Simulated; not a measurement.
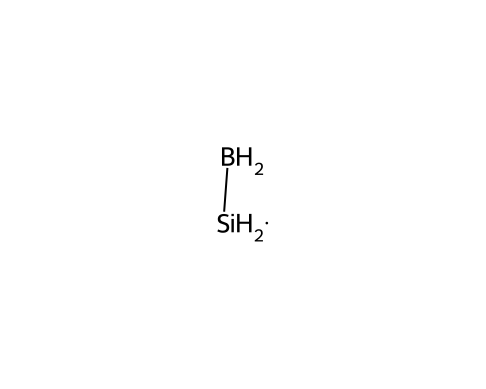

Simulated data, not a measurement (program: the program).

2D structure. State: neutral, doublet.

### Transcribe the drawing into SMILES.

B[SiH2]

### Give the formula, hydrogens included.

BH4Si.

### An optimisation with PBE0-D4/def2-TZVP gave a structure of which point group?

C2v.

Time and hardware: the PBE0-D4/def2-TZVP relaxation behind this (6 atoms in its input) took 9 s on 2 threads of Arm Neoverse V1. The host was shared, so the time is rough. The program was a development build.
